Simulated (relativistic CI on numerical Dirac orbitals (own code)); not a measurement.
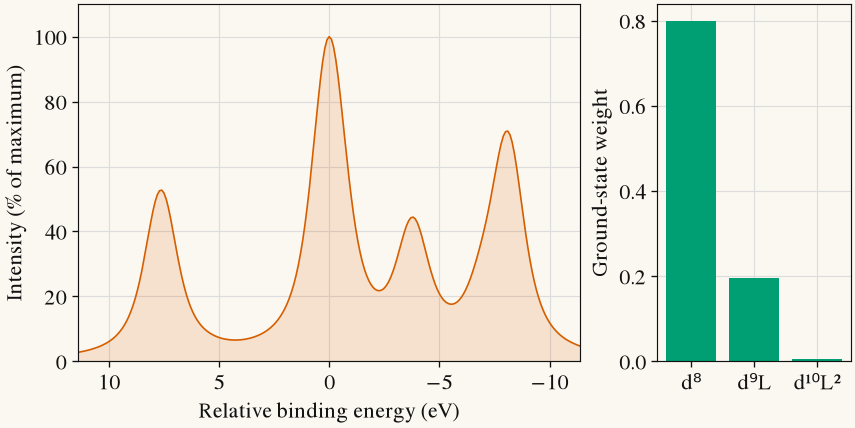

3s photoemission of nominal Cu³⁺ (d⁸) with Δ = 2.4, U_dd = 7.7, U_pd = 10.6, 10Dq = 0.9 (ligand 0.8), V(eg) = 1.7, V(t2g) = −0.87 eV, final-state hopping scaled by 0.9. Charge-transfer multiplet model of a cubic metal–ligand cluster, up to 2 ligand holes (L), atomic integrals computed for Dirac–Coulomb–Breit ions and scaled by 0.9, 300 K, Voigt broadening (Lorentzian 1.4 eV, Gaussian 0.8 eV). Energies are counted from the highest peak in the lower part of the range.

Describe the spectrum and the ground state.

The main maxima lie at −8.1 eV (71), −3.8 eV (44), 0.0 eV (100) and 7.6 eV (53), heights in % of the largest. The ground state is 80 % d⁸ and 20 % d⁹L, with 8.21 d electrons and S = 1.00.

Limits of the model: exchange splitting of an s hole is too large without intra-shell correlation.
